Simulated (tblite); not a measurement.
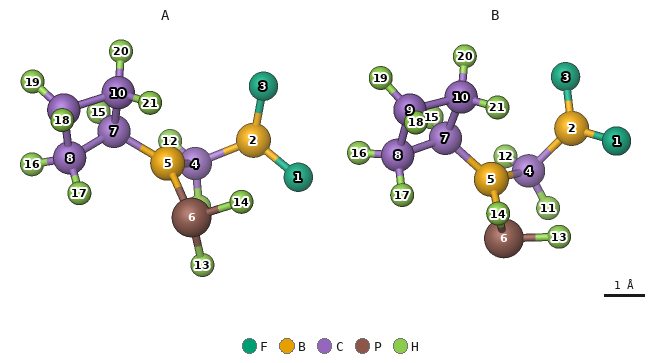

Two geometries of C$_{5}$H$_{11}$B$_{2}$F$_{2}$P, drawn at one scale. One is the start of a relaxation, the other its converged end. The picture is a ball-and-stick view, seen at a tilt.

Computed with GFN2-xTB geometry optimisation, gas phase in tblite 0.8.0. 

**Which geometry has the lower energy?**

Structure B is the relaxed one. The energy falls by 44.6 kcal/mol in 174 geometry steps. The atom that moves furthest after the best rigid fit is H14 (1.88 Å). By element the largest moves are H 1.88 Å, F 1.17 Å, P 0.77 Å, B 0.51 Å, C 0.43 Å. Near-neighbour distances that change, for instance: F1–B2 1.472 → 1.321 Å, B2–F3 1.452 → 1.320 Å, P6–H13 1.455 → 1.383 Å, P6–H14 1.451 → 1.381 Å. Among the angles between lasting bonds that change: H13–P6–H14 107.0° → 95.4°, B5–P6–H14 110.3° → 99.1°, B5–P6–H13 107.1° → 98.1°. Among other motions, torsion angles change about C4–B5 by about 30°.

Time and hardware: the GFN2-xTB geometry optimisation behind this (21 atoms in its input) took 5 s on one thread of Intel Xeon at 2.5 GHz, with a peak memory of 0.18 GiB. The host was shared, so the time is rough.
